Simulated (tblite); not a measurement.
# Si₂SF₆: geometry relaxation

The run: geometry relaxation of Si₂SF₆ ((F3Si)2S). Method and program: GFN2-xTB, R-SCC (tblite 0.8.0).

The geometry comes from this level: GFN2-xTB.

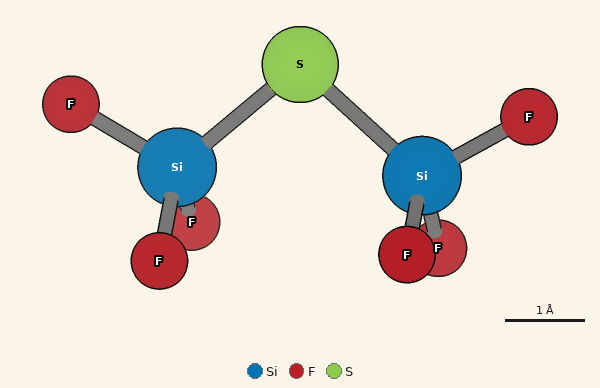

*The structure as given in the input (ball-and-stick view, seen at a tilt).*

Bond lengths as drawn: F–Si 1.57 to 1.58 Å and S–Si 2.11 Å.

**The input (calc.py)**
```python
"""GFN2-xTB geometry optimisation"""
import json
import numpy as np
from tblite.interface import Calculator
from scipy.optimize import minimize

symbols = ["Si", "F", "F", "F", "S", "Si", "F", "F", "F"]
numbers = np.array([14, 9, 9, 9, 16, 14, 9, 9, 9])
positions = np.array([  # bohr
    [2.876466, -0.169660, 0.935755],
    [3.482312, -1.188373, -1.801438],
    [5.396566, 1.003898, 1.991715],
    [2.322303, -2.615948, 2.549959],
    [-0.016535, 2.562676, 1.084098],
    [-2.879206, 0.520242, -0.787128],
    [-2.311059, -0.012132, -3.666295],
    [-3.452454, -2.164795, 0.376944],
    [-5.418412, 2.064091, -0.683646],
])

calculator = Calculator("GFN2-xTB", numbers, positions, charge=0, uhf=0)
calculator.set("verbosity", 0)
last, frames, energies, grads = [None], [], [], []

def fun(x):
    calculator.update(x.reshape(-1, 3))
    last[0] = calculator.singlepoint(last[0])
    return float(last[0].get('energy')), last[0].get('gradient').ravel()

def show(x):
    e, g = fun(x)
    frames.append(x.reshape(-1, 3).tolist())
    energies.append(e)
    grads.append(g.reshape(-1, 3).tolist())
    print(f"{len(energies) - 1:4d} {e:16.9f} {np.abs(g).max():12.3e} {np.linalg.norm(g):12.3e}")

print("step      energy/Eh       max grad     grad norm")
show(positions.ravel())
opt = minimize(fun, positions.ravel(), jac=True, method="BFGS", callback=show, options={"gtol": 0.0003, "maxiter": 500})
print("converged:", opt.success, "-", opt.message)
fun(opt.x)
wfn = last[0]
final = opt.x.reshape(-1, 3)
print("final geometry (angstrom)")
for s, p in zip(symbols, final * 0.529177210903):
    print(f"{s:<2} {p[0]:12.6f} {p[1]:12.6f} {p[2]:12.6f}")
print(f"E(total): {wfn.get('energy'):.8f} Eh")
eps = np.atleast_2d(wfn.get("orbital-energies")) * 27.211386
occ = np.atleast_2d(wfn.get("orbital-occupations"))
filled = occ.sum(axis=0) if eps.shape[0] == 1 else occ[0]
homo = np.nonzero(filled > 0.5)[0].max()
print(f"HOMO {eps[0, homo]:.4f} eV")
if homo + 1 < eps.shape[1]:
    print(f"LUMO {eps[0, homo + 1]:.4f} eV, gap {eps[0, homo + 1] - eps[0, homo]:.4f} eV")
mu = wfn.get("dipole") * 2.541746
print(f"|mu|: {np.linalg.norm(mu):.4f} D, components " + " ".join(f"{c:.4f}" for c in mu))
q = wfn.get("charges")
print("Charges:", " ".join(f"{s}{i + 1}={c:+.4f}" for i, (s, c) in enumerate(zip(symbols, q))))
out = {k: np.asarray(wfn.get(k)).tolist() for k in ("energy", "gradient", "charges", "dipole", "orbital-energies", "orbital-occupations")}
out.update(symbols=symbols, positions=(positions * 0.529177210903).tolist(), final=final.tolist(), frames=frames, step_energies=energies, grads=grads, success=bool(opt.success))
json.dump(out, open("results.json", "w"))
```

Run on 1 thread of Arm Neoverse V1, 24 GiB of memory available, shared host.

Command:
```bash
python calc.py
```

**What the program printed**
```
step      energy/Eh       max grad     grad norm
   0    -35.501173955    3.405e-04    6.263e-04
   1    -35.501174234    1.411e-04    3.104e-04
converged: True - Optimization terminated successfully.
final geometry (angstrom)
Si     1.522129    -0.089848     0.495169
F      1.842772    -0.628867    -0.953279
F      2.855814     0.531249     1.054014
F      1.228924    -1.384303     1.349302
S     -0.008839     1.356189     0.573685
Si    -1.523431     0.275377    -0.416554
F     -1.222946    -0.006458    -1.940121
F     -1.827013    -1.145658     0.199547
F     -2.867419     1.092319    -0.361783
E(total): -35.50117423 Eh
HOMO -12.0067 eV
LUMO -6.0019 eV, gap 6.0048 eV
|mu|: 0.4436 D, components -0.0036 0.4079 0.1743
Charges: Si1=+0.7113 F2=-0.2069 F3=-0.2048 F4=-0.2043 S5=-0.1907 Si6=+0.7113 F7=-0.2043 F8=-0.2069 F9=-0.2047
```

**Trajectory as extended XYZ (Å, eV, eV/Å), 2 frames, from step=0 to step=1**
```
9
Properties=species:S:1:pos:R:3:forces:R:3 step=0 energy=-966.03616
Si    1.5222   -0.0898    0.4952   -0.0031  -0.0065  -0.0010
F     1.8428   -0.6289   -0.9533    0.0012  -0.0007   0.0001
F     2.8557    0.5312    1.0540    0.0072   0.0009   0.0043
F     1.2289   -1.3843    1.3494    0.0014  -0.0003  -0.0076
S    -0.0088    1.3561    0.5737   -0.0087   0.0077   0.0005
Si   -1.5236    0.2753   -0.4165    0.0175   0.0075  -0.0022
F    -1.2230   -0.0064   -1.9401    0.0013  -0.0038  -0.0002
F    -1.8270   -1.1456    0.1995   -0.0052  -0.0096   0.0075
F    -2.8673    1.0923   -0.3618   -0.0116   0.0048  -0.0013
9
Properties=species:S:1:pos:R:3:forces:R:3 step=1 energy=-966.03616
Si    1.5221   -0.0898    0.4952    0.0004  -0.0006  -0.0002
F     1.8428   -0.6289   -0.9533    0.0012  -0.0007  -0.0005
F     2.8558    0.5312    1.0540    0.0029  -0.0010   0.0025
F     1.2289   -1.3843    1.3493    0.0007  -0.0027  -0.0059
S    -0.0088    1.3562    0.5737   -0.0051   0.0073   0.0015
Si   -1.5234    0.2754   -0.4165    0.0056   0.0033   0.0010
F    -1.2229   -0.0065   -1.9401    0.0016  -0.0039  -0.0009
F    -1.8270   -1.1457    0.1996   -0.0033  -0.0021   0.0042
F    -2.8674    1.0923   -0.3618   -0.0041   0.0004  -0.0016
```

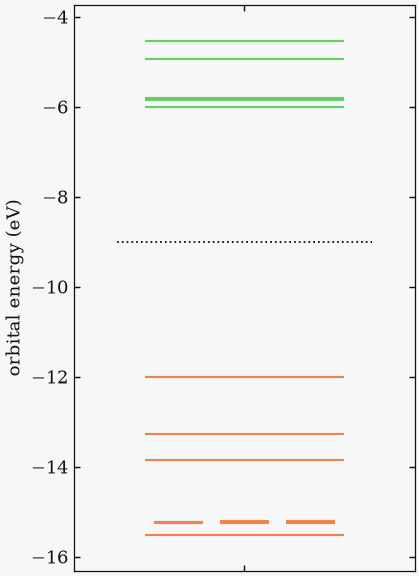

*Orbital energies near the frontier; the dotted line parts filled from empty levels, and levels within 0.02 eV of each other stand side by side.*

Highest filled −12.01 eV, lowest empty −6.00 eV, 6.01 eV apart.

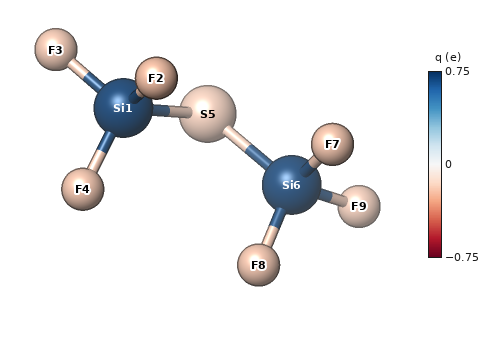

*Mulliken charges, as the colour of each atom (ball-and-stick view, seen at an oblique angle; atoms are numbered from 1 in the order of the input).*

By element: Si +0.71, F −0.21 to −0.20 and S −0.19 e.

**Summary**

```tsv
quantity	value
outcome	converged
total energy	−35.501174 hartree
basis functions	51
largest force	0.009 eV/Å
HOMO	−12.01 eV
LUMO	−6.00 eV
dipole moment	0.44 D
wall time	0.66 s
peak memory	0.082 GiB
```
